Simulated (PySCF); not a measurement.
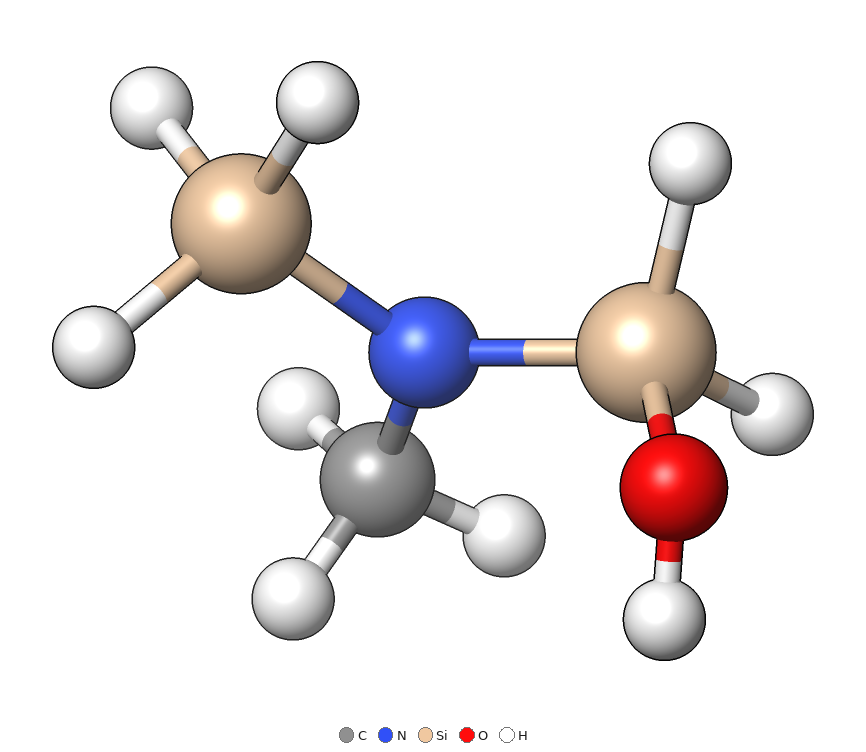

The geometry was computed by an optimisation with PBE0-D3(BJ)/def2-SVP. No frequency run is at hand to confirm it as a minimum. Properties computed with ωB97X-D/def2-SVPD, gas phase (PySCF 2.14.0). Excitations: vertical, linear response.

Computed properties:

The species is CH9NOSi2 (`CN([SiH3])[SiH2]O`).
- dipole moment: 2.09 D
- HOMO energy (Kohn–Sham orbital): −9.07 eV
- LUMO energy (Kohn–Sham orbital): 1.75 eV
- HOMO–LUMO gap: 10.83 eV
- mean static polarisability: 77.2 bohr³
- lowest vertical singlet excitation: 6.45 eV
- its oscillator strength: 0.005
- brightest of the 10 lowest singlets: 7.17 eV
- its oscillator strength: 0.07

The TDDFT wB97X-D/def2-SVPD run behind this (14 atoms in its input) took 37 s (wall time) on one thread of Arm Neoverse V2, with a peak memory of 0.94 GiB. The host was shared with other jobs, which can slow a run.
